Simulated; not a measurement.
Run report: ZnNH$_{5}$O$_{2}$, molecular dynamics (part 3 of 3)

The same run, continued: ZnNH$_{5}$O$_{2}$; RKS PBE0-D4/def2-SVP. It belongs to a series of runs on one base structure; here: dynamics from the highest image of the converged band.

Geometry of the input (Å):
```
Zn -0.4336  0.1009  -0.6318
O  1.4720  0.2909  0.0395
O  -1.3308  0.6165  -2.0953
H  0.8411  -0.2452  0.8975
N  -0.3616  -0.7652  1.1382
H  1.9173  1.1091  0.2796
H  -0.7573  1.0444  -2.7388
H  -0.4331  -1.7787  1.2125
H  -0.9139  -0.3727  1.8986
```

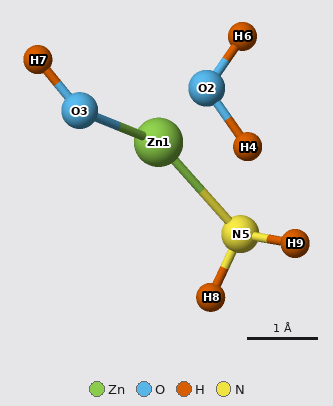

Figure 1. The geometry at step 109 of the log (ball-and-stick view, seen at a tilt; atoms are numbered from 1 in the order of the input).

## Trajectory as extended XYZ, continued
```
9
Properties=species:S:1:pos:R:3:forces:R:3 step=18 time_fs=9.0 energy=-54061.84922 temperature=195.9
Zn   -0.4299    0.1166   -0.6472    0.2627  -0.6029   1.1418
O     1.4869    0.2633    0.0680    0.2137   0.0595  -0.3559
O    -1.3412    0.5890   -2.0687   -0.7953  -0.0485  -0.1521
H     0.9105   -0.1772    0.8904    0.1150  -0.2758  -0.0635
N    -0.3545   -0.7773    1.1647   -0.4589   0.5618  -0.6837
H     1.7734    1.1497    0.2773    0.3128   0.4161   0.1788
H    -0.9207    0.9990   -2.8142    0.4136   0.2472  -0.3844
H    -0.5275   -1.7731    1.0787    0.0361  -0.2626   0.2352
H    -0.9876   -0.4144    1.8731   -0.0996  -0.0948   0.0836
9
Properties=species:S:1:pos:R:3:forces:R:3 step=27 time_fs=13.5 energy=-54061.77426 temperature=113.9
Zn   -0.4275    0.1221   -0.6508    0.5089  -0.6991   1.4750
O     1.5019    0.2571    0.0735    0.3101   0.8797   0.7262
O    -1.3554    0.5778   -2.0637   -0.2626   0.5630  -1.3346
H     0.9930   -0.2148    0.9613   -0.1788   0.1362  -1.1364
N    -0.3613   -0.7762    1.1647   -0.8029  -0.2974  -0.3083
H     1.7376    1.1774    0.3137    0.0310  -0.7333  -0.1573
H    -0.9531    0.9852   -2.8534   -0.1529  -0.3565   0.7773
H    -0.5664   -1.7854    1.0791    0.3543   0.3718   0.0722
H    -1.0397   -0.4744    1.8720    0.1928   0.1357  -0.1141
9
Properties=species:S:1:pos:R:3:forces:R:3 step=36 time_fs=18.0 energy=-54061.82646 temperature=171.2
Zn   -0.4238    0.1255   -0.6501   -0.0388  -0.7607   1.2679
O     1.5200    0.2571    0.0842    0.5865  -0.2218  -1.1482
O    -1.3752    0.5705   -2.0691   -0.7351  -0.2683   0.4847
H     1.0458   -0.2330    0.8555   -0.3899   0.0013   0.4217
N    -0.3781   -0.7763    1.1595   -0.4922   0.2269  -0.5666
H     1.7300    1.1449    0.3440    0.3535   0.7140   0.4300
H    -0.9717    0.9485   -2.8307    0.5991   0.4381  -0.8103
H    -0.5500   -1.7723    1.0905    0.1206  -0.4978  -0.1553
H    -1.0662   -0.5056    1.8591   -0.0036   0.3683   0.0759
9
Properties=species:S:1:pos:R:3:forces:R:3 step=45 time_fs=22.5 energy=-54061.87176 temperature=221.5
Zn   -0.4200    0.1267   -0.6457   -0.3267  -0.5697   0.7690
O     1.5462    0.2602    0.0839    0.7038   1.1914  -0.4945
O    -1.4005    0.5634   -2.0755    0.5738   0.5171  -0.9702
H     1.0228   -0.2531    0.8129   -0.1985   0.1023   0.6085
N    -0.4021   -0.7758    1.1468   -0.3161  -0.5475  -0.6378
H     1.7663    1.1543    0.4273   -0.1339  -0.9195  -0.1748
H    -0.9308    0.9412   -2.8534   -0.4483  -0.4299   0.9560
H    -0.5081   -1.8053    1.0808   -0.0127   0.6662   0.0779
H    -1.0835   -0.4782    1.8499    0.1587  -0.0104  -0.1341
9
Properties=species:S:1:pos:R:3:forces:R:3 step=55 time_fs=27.5 energy=-54061.84251 temperature=189.6
Zn   -0.4170    0.1262   -0.6383   -0.3815  -0.2321   0.0828
O     1.5818    0.2725    0.0761   -1.1420  -1.2726   0.4872
O    -1.4249    0.5587   -2.0878   -0.1850  -0.5034   1.3393
H     0.9551   -0.2533    0.8705    0.2951   0.3063  -0.7710
N    -0.4319   -0.7774    1.1220    0.6980   0.6819  -0.7625
H     1.8094    1.0811    0.5141    0.3822   0.9637   0.2528
H    -0.9109    0.9010   -2.7972    0.6622   0.4898  -0.9768
H    -0.4682   -1.7867    1.0825   -0.2046  -0.3509   0.1416
H    -1.0795   -0.4433    1.8251   -0.1245  -0.0828   0.2067
9
Properties=species:S:1:pos:R:3:forces:R:3 step=64 time_fs=32.0 energy=-54061.83873 temperature=185.2
Zn   -0.4155    0.1248   -0.6312   -0.8954  -0.1230  -0.4552
O     1.6032    0.2765    0.0774   -0.3688   0.7688   1.1037
O    -1.4434    0.5524   -2.0908    1.4659   0.3469  -0.2785
H     0.9551   -0.1957    0.7992    0.5201  -0.1802  -0.1072
N    -0.4511   -0.7717    1.0903    0.2114  -0.1554   0.0081
H     1.8865    1.0760    0.5821   -0.1808  -0.6938  -0.8094
H    -0.8555    0.8974   -2.8055   -0.7754  -0.3579   0.7574
H    -0.4716   -1.8021    1.1078   -0.1189   0.5607  -0.0033
H    -1.0822   -0.4332    1.8219    0.1419  -0.1661  -0.2156
9
Properties=species:S:1:pos:R:3:forces:R:3 step=73 time_fs=36.5 energy=-54061.80600 temperature=149.4
Zn   -0.4168    0.1231   -0.6255   -1.2598  -0.0783  -0.7517
O     1.6198    0.2848    0.0865    0.1808  -0.1702  -1.4447
O    -1.4490    0.5474   -2.0912    0.3232  -0.4212   1.4367
H     1.0259   -0.1831    0.7314   -0.2809  -0.7294   1.2921
N    -0.4661   -0.7651    1.0572    0.3294   0.2711   0.1500
H     1.9623    1.0304    0.5557    0.4096   0.9243   0.3810
H    -0.8718    0.8713   -2.7648    0.5128   0.4499  -0.9524
H    -0.4974   -1.7687    1.1332   -0.0162  -0.5555  -0.2421
H    -1.0745   -0.4413    1.7972   -0.1989   0.3093   0.1312
9
Properties=species:S:1:pos:R:3:forces:R:3 step=82 time_fs=41.0 energy=-54061.82889 temperature=174.5
Zn   -0.4215    0.1212   -0.6219   -0.7104   0.1549  -0.8750
O     1.6377    0.2942    0.0869   -0.2642  -0.0094   1.0933
O    -1.4457    0.5404   -2.0807    1.3803   0.3552  -0.2864
H     1.0882   -0.2569    0.8312    0.3974   0.8413  -0.7586
N    -0.4773   -0.7577    1.0282    0.2560  -0.9002   1.1807
H     2.0667    1.0567    0.5364   -0.5073  -0.7300  -0.4738
H    -0.8715    0.8826   -2.8030   -0.6830  -0.3002   0.6613
H    -0.5289   -1.7854    1.1128   -0.0669   0.5761  -0.2799
H    -1.0848   -0.4079    1.7764    0.1983   0.0124  -0.2615
9
Properties=species:S:1:pos:R:3:forces:R:3 step=91 time_fs=45.5 energy=-54061.88444 temperature=234.7
Zn   -0.4284    0.1197   -0.6209   -0.5633   0.0412  -0.6496
O     1.6516    0.3007    0.0948   -0.1807  -0.5270  -0.6942
O    -1.4297    0.5352   -2.0684    0.1353  -0.1887   0.7738
H     1.2063   -0.2082    0.8324   -0.3349   0.0307   0.0954
N    -0.4838   -0.7583    1.0128    0.6498   0.2446   0.5497
H     2.1254    1.0291    0.4735    0.4013   0.6833   0.3147
H    -0.9376    0.8774   -2.8023    0.3817   0.3345  -0.6597
H    -0.5773   -1.7572    1.0452   -0.2518  -0.6025   0.0152
H    -1.0777   -0.3635    1.7286   -0.2374  -0.0161   0.2547
9
Properties=species:S:1:pos:R:3:forces:R:3 step=100 time_fs=50.0 energy=-54061.88104 temperature=230.8
Zn   -0.4370    0.1183   -0.6217   -0.1198  -0.0271  -0.2844
O     1.6668    0.3063    0.0957    0.5250   0.6335  -0.0017
O    -1.4093    0.5301   -2.0520    0.3975   0.4988  -0.9345
H     1.2521   -0.1618    0.8728   -0.3170  -0.0263  -0.1134
N    -0.4830   -0.7596    1.0069    0.1566  -0.6874   0.8806
H     2.2045    1.0493    0.4297   -0.3898  -0.4855  -0.2350
H    -0.9791    0.8984   -2.8454   -0.2414  -0.2500   0.6441
H    -0.6648   -1.7770    0.9792   -0.0761   0.7318   0.1668
H    -1.0975   -0.3327    1.7064    0.0650  -0.3878  -0.1225
9
Properties=species:S:1:pos:R:3:forces:R:3 step=109 time_fs=54.5 energy=-54061.85904 temperature=206.8
Zn   -0.4459    0.1169   -0.6234    0.3188  -0.0988   0.1951
O     1.6859    0.3166    0.0940   -0.8954  -0.7911   0.5310
O    -1.3860    0.5288   -2.0421   -0.4736   0.1532  -0.4120
H     1.2296   -0.1335    0.9050    0.3398   0.4687  -1.0800
N    -0.4781   -0.7667    1.0120    0.4330   0.2699   0.5667
H     2.2526    1.0353    0.3678    0.1617   0.2812   0.2399
H    -1.0323    0.9066   -2.8408    0.3048   0.1857  -0.2681
H    -0.7761   -1.7261    0.9377   -0.0486  -0.6064  -0.0024
H    -1.1197   -0.3562    1.6814   -0.1405   0.1376   0.2298
9
Properties=species:S:1:pos:R:3:forces:R:3 step=118 time_fs=59.0 energy=-54061.80097 temperature=142.7
Zn   -0.4540    0.1151   -0.6245    0.3940  -0.2691   0.6431
O     1.6999    0.3229    0.0933    0.5356   0.7047  -1.7536
O    -1.3676    0.5306   -2.0397   -0.5122   0.4569  -1.1892
H     1.2233   -0.0625    0.8318   -0.4955  -0.6755   1.4152
N    -0.4702   -0.7738    1.0257   -0.7433  -0.6889   0.5154
H     2.2988    1.0365    0.3400   -0.2319  -0.1492   0.2391
H    -1.0408    0.9317   -2.8496    0.1361  -0.0453   0.2143
H    -0.8763   -1.7247    0.9028    0.6042   0.5532   0.0488
H    -1.1521   -0.3681    1.6810    0.3130   0.1131  -0.1330
9
Properties=species:S:1:pos:R:3:forces:R:3 step=127 time_fs=63.5 energy=-54061.78034 temperature=120.5
Zn   -0.4608    0.1126   -0.6238    0.5968  -0.2559   0.8384
O     1.7143    0.3327    0.0793   -1.1661  -0.5452   1.1749
O    -1.3558    0.5370   -2.0497   -0.4923   0.4465  -1.1664
H     1.1875   -0.0662    0.8961    0.9510   0.3940  -1.4014
N    -0.4687   -0.7862    1.0457    0.2128   0.8564  -0.0025
H     2.3201    1.0307    0.3605   -0.2468  -0.1250   0.0790
H    -1.0134    0.9620   -2.8421    0.1175  -0.0797   0.2603
H    -0.8904   -1.6831    0.8724    0.0217  -0.8707   0.0273
H    -1.1428   -0.3517    1.6740    0.0053   0.1797   0.1903
9
Properties=species:S:1:pos:R:3:forces:R:3 step=136 time_fs=68.0 energy=-54061.81369 temperature=157.7
Zn   -0.4661    0.1092   -0.6206    0.2006  -0.3382   0.7659
O     1.7183    0.3385    0.0720    0.6518   0.8085  -1.9254
O    -1.3503    0.5479   -2.0718   -0.4040   0.0868  -0.3231
H     1.2713   -0.0435    0.8102   -0.9954  -1.2263   1.7962
N    -0.4672   -0.7918    1.0654   -0.1934  -0.1217  -0.5840
H     2.3082    1.0165    0.4002    0.1424   0.2715   0.0370
H    -0.9542    0.9910   -2.8158    0.2985   0.1879  -0.2429
H    -0.8730   -1.7281    0.8629    0.2803   0.6582   0.5133
H    -1.1243   -0.3129    1.6904    0.0192  -0.3267  -0.0370
9
Properties=species:S:1:pos:R:3:forces:R:3 step=145 time_fs=72.5 energy=-54061.86619 temperature=215.6
Zn   -0.4706    0.1049   -0.6152    0.0794  -0.1951   0.4235
O     1.7236    0.3484    0.0544   -0.6476  -0.4956   1.6989
O    -1.3487    0.5611   -2.1002    0.5263   0.5084  -0.6670
H     1.2766   -0.1500    0.8620    0.5014   0.6798  -1.5392
N    -0.4659   -0.7947    1.0779    0.6559   1.1433  -0.5103
H     2.3015    1.0321    0.4429   -0.4358  -0.3588  -0.3367
H    -0.8529    1.0351   -2.7954   -0.3325  -0.3845   0.5951
H    -0.8235   -1.7214    0.9336   -0.2627  -0.7614   0.1740
H    -1.1077   -0.3220    1.7115   -0.0844  -0.1362   0.1617
9
Properties=species:S:1:pos:R:3:forces:R:3 step=155 time_fs=77.5 energy=-54061.87969 temperature=230.8
Zn   -0.4756    0.0995   -0.6078   -0.5282  -0.1881  -0.0270
O     1.7219    0.3539    0.0477   -0.1132   0.1103  -2.1199
O    -1.3421    0.5798   -2.1359    0.0033  -0.5370   1.1776
H     1.3340   -0.1916    0.7246   -0.7705  -0.9334   1.5516
N    -0.4577   -0.7876    1.0832   -0.3455  -0.5290   0.0020
H     2.2477    1.0259    0.4489    0.5080   0.7740   0.5200
H    -0.7689    1.0487   -2.7214    0.5820   0.5496  -0.7639
H    -0.7862   -1.7746    1.0568    0.3571   0.7345  -0.1363
H    -1.1015   -0.3618    1.7637    0.3070   0.0192  -0.2040
9
Properties=species:S:1:pos:R:3:forces:R:3 step=164 time_fs=82.0 energy=-54061.84527 temperature=192.8
Zn   -0.4815    0.0940   -0.6012   -0.5585  -0.0388  -0.3505
O     1.7181    0.3585    0.0297   -0.2408  -0.3867   1.0050
O    -1.3306    0.5949   -2.1600    1.6081   0.4777   0.2108
H     1.3144   -0.2870    0.7345    0.3363   1.2427  -0.6721
N    -0.4514   -0.7841    1.0862    0.4070   0.4955  -0.0442
H     2.2151    1.0703    0.4962   -0.7063  -0.8544  -0.3984
H    -0.6683    1.0907   -2.7017   -0.8840  -0.5638   0.5037
H    -0.7052   -1.7545    1.1450   -0.0450  -0.7854  -0.3440
H    -1.0581   -0.3798    1.7957    0.0832   0.4131   0.0898
9
Properties=species:S:1:pos:R:3:forces:R:3 step=173 time_fs=86.5 energy=-54061.89561 temperature=247.6
Zn   -0.4891    0.0883   -0.5956   -0.7428  -0.0408  -0.5737
O     1.7105    0.3579    0.0155   -0.3593  -0.6278  -0.9597
O    -1.3050    0.6118   -2.1770    0.0570  -0.8171   1.7278
H     1.3162   -0.2301    0.6957   -0.4487  -0.3356   0.4432
N    -0.4415   -0.7786    1.0892    0.1481  -0.5254   0.1577
H     2.1153    1.0462    0.5186    0.4746   0.9881   0.4352
H    -0.6521    1.0902   -2.6596    0.7406   0.6771  -0.8447
H    -0.6182   -1.7970    1.1700    0.0081   0.8069  -0.2130
H    -0.9906   -0.3372    1.8324    0.1225  -0.1253  -0.1726
9
Properties=species:S:1:pos:R:3:forces:R:3 step=182 time_fs=91.0 energy=-54061.91585 temperature=270.2
Zn   -0.4988    0.0826   -0.5916   -0.5522   0.0852  -0.7002
O     1.7014    0.3544   -0.0038    0.0585   0.6345   1.2902
O    -1.2721    0.6239   -2.1786    1.4862   0.4242   0.3383
H     1.2465   -0.2030    0.7130   -0.0011   0.0180  -0.4133
N    -0.4279   -0.7754    1.0929    0.7038   1.1040  -0.4338
H     2.0404    1.1014    0.5506   -0.3435  -0.6731  -0.9502
H    -0.6014    1.1373   -2.6930   -0.8551  -0.6253   0.5544
H    -0.5396   -1.7658    1.1597   -0.3359  -0.7616   0.1556
H    -0.9105   -0.3071    1.8516   -0.1607  -0.2059   0.1590
9
Properties=species:S:1:pos:R:3:forces:R:3 step=191 time_fs=95.5 energy=-54061.95321 temperature=311.9
Zn   -0.5103    0.0772   -0.5898   -0.3695   0.2244  -0.7856
O     1.6913    0.3545   -0.0148   -1.1954  -1.5442   0.2707
O    -1.2269    0.6366   -2.1715   -0.4385  -0.8517   1.4303
H     1.1577   -0.2044    0.6970    0.6009   0.4527  -0.6338
N    -0.4058   -0.7636    1.0919    0.3579  -0.4780   0.0761
H     1.9444    1.1226    0.4735    0.3572   1.0240   0.4283
H    -0.6238    1.1356   -2.6930    0.8411   0.6443  -0.6892
H    -0.5129   -1.7890    1.1684   -0.1091   0.7719   0.0149
H    -0.8537   -0.3167    1.8926   -0.0446  -0.2435  -0.1117
9
Properties=species:S:1:pos:R:3:forces:R:3 step=200 time_fs=100.0 energy=-54061.93648 temperature=293.8
Zn   -0.5228    0.0723   -0.5901   -0.2637   0.0842  -0.3509
O     1.6725    0.3465   -0.0214    0.9499   1.9175  -1.0029
O    -1.1808    0.6446   -2.1532    0.6186   0.5708  -0.5113
H     1.1457   -0.1586    0.6168   -0.3968  -0.8164   1.5892
N    -0.3782   -0.7537    1.0910    0.0883   0.5254   0.1585
H     1.8737    1.2150    0.4023   -0.2465  -1.0621  -0.4191
H    -0.5868    1.1716   -2.7341   -0.5559  -0.6552   0.7787
H    -0.5137   -1.7425    1.1815   -0.1085  -0.7813  -0.1389
H    -0.8127   -0.3594    1.9219   -0.0853   0.2171  -0.1032
```

## Key numbers

```tsv
quantity	value
outcome	finished
mean temperature over the second half	221 K
trajectory	200 steps, 100 fs
ensemble	nve
temperature in the input	300.0 K
time step	0.5 fs
potential energy (last step)	−54061.9365 eV
mean-field energy (last step)	−54061.8303 eV
largest force (length of the vector) (last step)	2.363 eV/Å
wall time	11 min (CPU time 21 min)
peak memory	0.23 GiB
```

So short a trajectory is not equilibrated.

Hardware used: 2 threads of Intel Xeon at 2.7 GHz. The host was shared, and the program was a development build.
